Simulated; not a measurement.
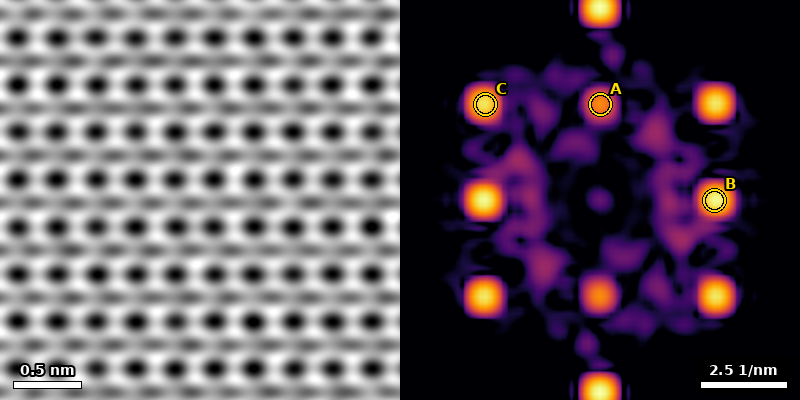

HRTEM-like image of PaFeC2 (Amm2, No. 38) along [010]. Simulated in the weak-phase-object approximation with neutral-atom potentials: 300 kV, Cs = 0.50 mm, defocus −376 Å (negative is underfocus), defocus spread 30 Å, aperture 0.61 1/Å. The speckle of an amorphous layer was added. Atomic positions: the geometry relaxed at fixed volume with DFT PBE, scalar-relativistic, plane waves, PAW; the starting structure was generated, so it need not be a known form of this composition.

The right panel is the modulus of the image's Fourier transform on a logarithmic scale.

a = 3.552 Å, b = 4.548 Å, c = 5.907 Å, α = 90.00°, β = 90.00°, γ = 90.00°

> Index the marked spots and give their plane spacings (the zone axis points at the viewer; indices equivalent by symmetry, or all signs reversed, are as good).

A: (-1 0 0), d = 3.55 Å; B: (0 0 -2), d = 2.95 Å; C: (-1 0 2), d = 2.27 Å. A and B enclose 90°, and every spot obeys the zone law hu + kv + lw = 0 for [010].

Timing: a run of the PBE fixed-volume relaxation behind this (4 atoms in its input) took 2.9 min on 2 threads of Arm Neoverse V1, with a peak memory of 0.77 GiB. The host was shared with other jobs. The program was a development build.
